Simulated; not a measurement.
Nudged elastic band of AlH4O2F (part 2 of 2)

Continued. System: AlH4O2F. Method: RKS PBE-D4/def2-SVP. It belongs to a series of runs on one base structure; here: band between the two ends.

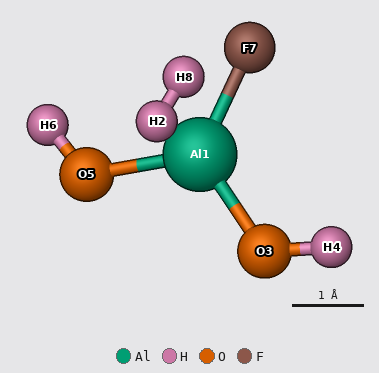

*The structure as given in the input (ball-and-stick view, seen at a tilt; atoms are numbered from 1 in the order of the input). Sticks mark near contacts.*

### The last band as extended XYZ, continued
```
8
Properties=species:S:1:pos:R:3:forces:R:3 image=2 energy=-13458.86445
Al   -0.0409    0.4395   -0.3404    0.0060   0.0252   0.0088
H     0.2390   -0.3625    1.8272   -0.0020   0.0084   0.0024
O     1.5111   -0.0209   -0.8310    0.0642   0.1220   0.0509
H     2.0548   -0.8107   -0.7516   -0.0759  -0.1355  -0.0625
O    -1.4457   -0.4708   -0.7000    0.0263  -0.0109  -0.0008
H    -2.3250   -0.0817   -0.5680    0.0204  -0.0250   0.0010
F    -0.2059    2.0055    0.2491   -0.0333   0.0076  -0.0041
H     0.1397    0.4012    1.9102   -0.0056   0.0081   0.0043
8
Properties=species:S:1:pos:R:3:forces:R:3 image=3 energy=-13458.94966
Al    0.0006    0.4774   -0.2593    0.0008  -0.0027   0.0091
H     0.3088   -0.3390    1.8517    0.0053   0.0075  -0.0017
O     1.5966   -0.0354   -0.5821    0.0047  -0.0014   0.0131
H     1.7819   -0.8406   -1.0878   -0.0136  -0.0023  -0.0181
O    -1.3430   -0.4593   -0.7570    0.0055   0.0046  -0.0005
H    -2.2465   -0.1129   -0.6914    0.0012  -0.0072  -0.0086
F    -0.2213    2.0284    0.3461    0.0003   0.0000  -0.0007
H     0.0500    0.3810    1.9755   -0.0041   0.0015   0.0074
8
Properties=species:S:1:pos:R:3:forces:R:3 image=4 energy=-13458.94111
Al   -0.0475    0.5321   -0.2156    0.0023  -0.0116  -0.0059
H     0.6507   -0.2228    1.7520   -0.0491  -0.0313  -0.0070
O     1.5445   -0.0665   -0.4449    0.0014   0.0310  -0.0322
H     1.6500   -0.8498   -1.0090    0.0533  -0.0091   0.0300
O    -1.3549   -0.4255   -0.7593   -0.0122  -0.0159  -0.0059
H    -2.2582   -0.0945   -0.8720   -0.0077   0.0302   0.0447
F    -0.2748    2.1106    0.2943   -0.0024  -0.0087  -0.0063
H     0.0175    0.1160    2.0501    0.0144   0.0155  -0.0175
8
Properties=species:S:1:pos:R:3:forces:R:3 image=5 energy=-13458.95045
Al    0.0049    0.4815   -0.2421   -0.0012   0.0019   0.0014
H     0.3087   -0.3625    1.8539    0.0050  -0.0003  -0.0005
O     1.5968   -0.0424   -0.5725    0.0002  -0.0002   0.0014
H     1.7587   -0.8105   -1.1412   -0.0002  -0.0005   0.0014
O    -1.3359   -0.4404   -0.7715   -0.0010  -0.0039   0.0005
H    -2.2429   -0.1029   -0.7119   -0.0009   0.0045  -0.0031
F    -0.2110    2.0219    0.3922   -0.0023  -0.0007  -0.0009
H     0.0479    0.3550    1.9886    0.0004  -0.0007  -0.0003
8
Properties=species:S:1:pos:R:3:forces:R:3 image=6 energy=-13458.90995
Al    0.0669    0.5367   -0.2689    0.0073  -0.0186  -0.0012
H    -0.0109   -0.3584    1.8684    0.0033  -0.0087   0.0015
O     1.6339   -0.0144   -0.6715    0.0174   0.0288  -0.0222
H     1.7261   -0.8066   -1.2238    0.0190   0.0041   0.0102
O    -1.2768   -0.3513   -0.8227    0.0589  -0.1217   0.0074
H    -2.1800   -0.3796   -0.4828   -0.0701   0.1397   0.0085
F    -0.0391    2.0634    0.4251   -0.0448  -0.0145  -0.0062
H     0.0071    0.4098    1.9718    0.0091  -0.0091   0.0019
8
Properties=species:S:1:pos:R:3:forces:R:3 image=7 energy=-13458.81687
Al    0.0499    0.5775   -0.2589    0.0001  -0.0002  -0.0003
H    -0.0154   -0.3403    1.8657    0.0000   0.0001   0.0000
O     1.5853   -0.0850   -0.6216   -0.0001   0.0000   0.0001
H     1.6767   -0.8127   -1.2552    0.0000   0.0000   0.0000
O    -1.4285   -0.0364   -0.8402    0.0000   0.0000   0.0001
H    -2.0013   -0.7360   -0.5026    0.0000   0.0000   0.0000
F     0.0737    2.1036    0.4413    0.0000   0.0001   0.0002
H    -0.0132    0.4288    1.9670    0.0000   0.0000   0.0000
8
Properties=species:S:1:pos:R:3:forces:R:3 image=8 energy=-13458.87401
Al   -0.0105    0.5811   -0.1926   -0.0013  -0.0090  -0.0060
H     0.0726   -0.2676    1.9395    0.0006   0.0068  -0.0009
O     1.4772   -0.1147   -0.6659    0.0033   0.0013   0.0004
H     1.5699   -0.9019   -1.2210   -0.0012  -0.0002   0.0017
O    -1.5801   -0.0119   -0.5182   -0.0020   0.0011   0.0035
H    -1.7758   -0.8127   -1.0252    0.0010   0.0011  -0.0012
F     0.0719    2.1236    0.4598   -0.0003   0.0059   0.0024
H     0.1021    0.5037    2.0191   -0.0003  -0.0069   0.0001
```

This output came from the following input.

### Input file
```yaml
crystal:
  periodic: [false, false, false]
  atoms:
    - { symbol: Al, position_ang: [-0.026283, 0.311409, -0.357917] }
    - { symbol: H, position_ang: [0.052999, -0.365299, 1.872099] }
    - { symbol: O, position_ang: [1.377386, -0.552075, -0.803537] }
    - { symbol: H, position_ang: [2.255551, -0.143869, -0.779815] }
    - { symbol: O, position_ang: [-1.518109, -0.469924, -0.638336] }
    - { symbol: H, position_ang: [-2.364149, -0.011997, -0.525102] }
    - { symbol: F, position_ang: [0.049025, 1.924476, 0.120156] }
    - { symbol: H, position_ang: [0.10078, 0.40688, 1.908053] }
basis:
  gaussian: { orbitals: def2-SVP }
hamiltonian:
  xc: pbe
  dispersion: d4
neb:
  order_check: false
  images: 7
  f_tol: 0.03
  max_iterations: 60
  final_atoms:
    - { symbol: Al, position_ang: [-0.01046208, 0.58113991, -0.19256945] }
    - { symbol: H, position_ang: [0.07256458, -0.26759192, 1.93948476] }
    - { symbol: O, position_ang: [1.47718253, -0.1146509, -0.6659371] }
    - { symbol: H, position_ang: [1.56987768, -0.90193435, -1.22097621] }
    - { symbol: O, position_ang: [-1.58010471, -0.01193501, -0.51819482] }
    - { symbol: H, position_ang: [-1.77582989, -0.81268402, -1.02516512] }
    - { symbol: F, position_ang: [0.07187673, 2.12355964, 0.4598144] }
    - { symbol: H, position_ang: [0.10209516, 0.50369765, 2.01914454] }
  initial_path:
    images:
      - { positions_ang: [[-0.026283, 0.311409, -0.357917], [0.052999, -0.365299, 1.872099], [1.377386, -0.552075, -0.803537], [2.255551, -0.143869, -0.779815], [-1.518109, -0.469924, -0.638336], [-2.364149, -0.011997, -0.525102], [0.049025, 1.924476, 0.120156], [0.10078, 0.40688, 1.908053]] }
      - { positions_ang: [[-0.02034726, 0.23557947, -0.27106245], [0.04219548, -0.30929792, 1.87747687], [1.41629899, -0.39974, -0.8299862], [2.14635436, -0.32877567, -0.86995354], [-1.52598278, -0.32790933, -0.7002955], [-2.29050841, -0.19785962, -0.5789841], [0.06595299, 1.90292833, 0.28055626], [0.09323662, 0.52467574, 1.88784965]] }
      - { positions_ang: [[-0.01441152, 0.15974993, -0.1842079], [0.03139196, -0.25329683, 1.88285473], [1.45521199, -0.247405, -0.85643539], [2.03715772, -0.51368235, -0.96009208], [-1.53385656, -0.18589467, -0.762255], [-2.21686781, -0.38372224, -0.6328662], [0.08288099, 1.88138066, 0.44095652], [0.08569324, 0.64247148, 1.86764631]] }
      - { positions_ang: [[-0.00847577, 0.0839204, -0.09735334], [0.02058844, -0.19729575, 1.8882326], [1.49412498, -0.09507, -0.88288459], [1.92796107, -0.69858902, -1.05023062], [-1.54173034, -0.04388, -0.8242145], [-2.14322722, -0.56958486, -0.68674829], [0.09980898, 1.859833, 0.60135678], [0.07814985, 0.76026723, 1.84744296]] }
      - { positions_ang: [[-0.00254003, 0.00809087, -0.01049879], [0.00978492, -0.14129466, 1.89361046], [1.53303798, 0.057265, -0.90933378], [1.81876443, -0.88349569, -1.14036916], [-1.54960412, 0.09813467, -0.886174], [-2.06958663, -0.75544748, -0.74063039], [0.11673697, 1.83828533, 0.76175705], [0.07060647, 0.87806297, 1.82723962]] }
      - { positions_ang: [[-0.00452054, 0.15135313, -0.05601646], [0.02547984, -0.17286898, 1.90507904], [1.51907411, 0.01428602, -0.84848461], [1.75654274, -0.88810536, -1.16052092], [-1.55722927, 0.07061725, -0.79417921], [-1.99614744, -0.76975661, -0.81176407], [0.10552191, 1.90960391, 0.68627138], [0.07847864, 0.78447164, 1.87521585]] }
      - { positions_ang: [[-0.00650105, 0.29461539, -0.10153412], [0.04117475, -0.20444329, 1.91654761], [1.50511025, -0.02869295, -0.78763544], [1.69432106, -0.89271502, -1.18067269], [-1.56485442, 0.04309983, -0.70218441], [-1.92270826, -0.78406575, -0.88289775], [0.09430685, 1.98092249, 0.61078572], [0.08635082, 0.69088031, 1.92319208]] }
      - { positions_ang: [[-0.00848157, 0.43787765, -0.14705179], [0.05686967, -0.23601761, 1.92801619], [1.49114639, -0.07167193, -0.72678627], [1.63209937, -0.89732468, -1.20082445], [-1.57247956, 0.01558241, -0.61018962], [-1.84926908, -0.79837488, -0.95403143], [0.08309179, 2.05224107, 0.53530006], [0.09422299, 0.59728898, 1.97116831]] }
      - { positions_ang: [[-0.01046208, 0.58113991, -0.19256945], [0.07256458, -0.26759192, 1.93948476], [1.47718253, -0.1146509, -0.6659371], [1.56987768, -0.90193435, -1.22097621], [-1.58010471, -0.01193501, -0.51819482], [-1.77582989, -0.81268402, -1.02516512], [0.07187673, 2.12355964, 0.4598144], [0.10209516, 0.50369765, 2.01914454]] }
```

Run as:
```bash
dft run input.yaml --threads 1 --pin off --max-ram 2048MiB --backend cpu --events-out ev --progress --plain --runs-dir out
```

### Results in brief

| quantity | value |
| --- | --- |
| outcome | converged |
| highest image above the start | 0.116 eV |
| highest image above the end | 0.057 eV |
| hardware | 1 thread of Arm Neoverse V1, 24 GiB of memory available, shared host |
| wall time | 13 min |
| peak memory | 0.14 GiB |

### Remarks

Whether the highest image is a saddle point, and of what order, was not checked.
